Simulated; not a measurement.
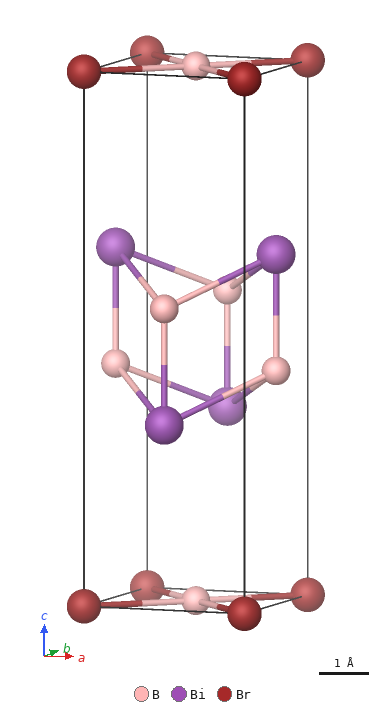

An orthographic ball-and-stick view of the structure, slightly off an axis. The parallelepiped is the conventional unit cell. Cell: a = 3.52 Å, b = 3.52 Å, c = 10.99 Å, α = 90.00°, β = 90.00°, γ = 90.00°.

The starting point was a structure type filled with these elements by a generator (whether the compound takes this form wasn't checked). Earlier steps of the study may have refined or changed the cell and positions. It was run through an electronic-structure code as a DFT input.

Q: Give a description of the structure.

A: Formula: Bi2B3Br. The structure has P-4m2 (No. 115) symmetry and a primitive tetragonal lattice. With Z = 1, the cell contains 2 Bi, 3 B, 1 Br. Bi is coordinated by five B at about 2.4 to 2.7 Å. About every Br there are four B in a square planar arrangement at about 2.5 Å. B takes two kinds of site: 1b with four Br in a square planar arrangement at about 2.5 Å; 2g with five Bi at about 2.4 to 2.7 Å. The bonds build BBr and BiB layers parallel to (001).

Computed with DFT PBE, scalar-relativistic, plane waves, PAW. Settings: a cutoff energy of 420 eV, k-points on a 10×10×4 grid, Gaussian smearing of 0.1 eV, no spin polarisation.

Q: Metal or not?

A: A metal: bands cross the Fermi level.

Q: What charge does Bader's analysis assign to each element?

A: Bi +0.48 e; B -0.44 to +0.22 e; Br -0.29 e.

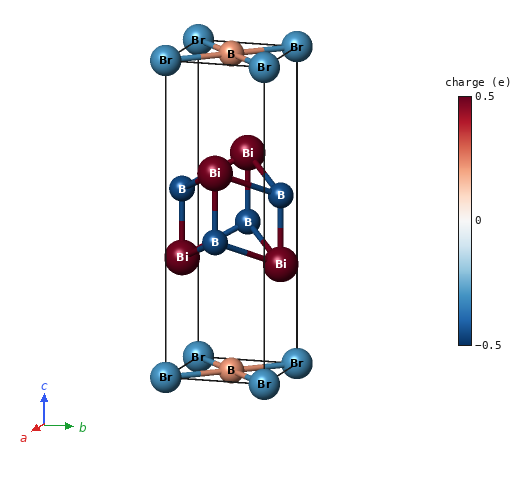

The atoms coloured by those charges. The run's cell of 6 atoms is drawn.

Q: Does this geometry sit at a stationary point of the energy?

A: Yes. All forces vanish to within 0.01 eV/Å. The pressure is 0.0 GPa, close to zero.

The PBE single point behind this (6 atoms in its input) took 2 min (wall time) on one thread of Arm Neoverse V2, with a peak memory of 0.65 GiB. The command was `dft run input.yaml --threads 1 --pin off --max-ram 2560MiB --backend cpu --events-out ev --progress --plain --runs-dir out`. The host was shared with other jobs. The program was a development build.
